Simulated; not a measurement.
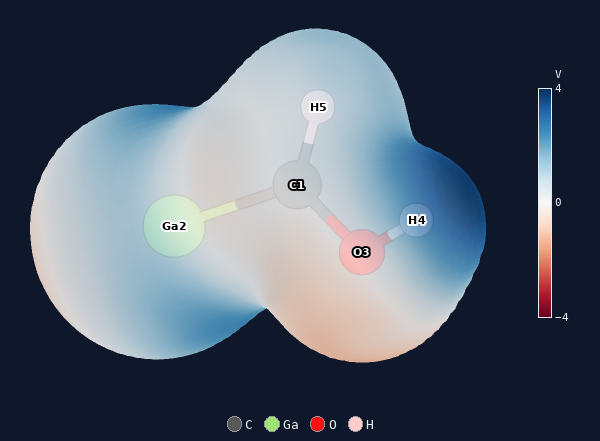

*CH2GaO (SMILES O[CH][Ga]) (doublet). The electrostatic potential painted on the density surface at 0.004 e/bohr³, seen at a tilt; red is negative and blue positive.*

Geometry: PBE0-D3(BJ)/def2-SVP.

All numbers below come from isolated molecule in a Gaussian basis; Kohn-Sham density functional theory, functional PBE0.

```tsv
atom	x (Å)	y (Å)	z (Å)
C	0.1739	0.0949	-0.0981
Ga	1.7828	-1.1151	0.1022
O	-0.5163	0.1753	-1.2558
H	-1.2517	0.7952	-1.1835
H	-0.2235	0.7437	0.7077
```

Where is the surface potential most negative and most positive?

Answer. The most negative region (about −1.1 V) lies over O3, the most positive (about +3.8 V) over H4. O3 is a likely acceptor of a hydrogen bond.

Time and hardware: the run behind this (5 atoms in its input) needed 10 s of wall time on one thread of Arm Neoverse V1. The host was shared, so the time is rough. The program was a development build.
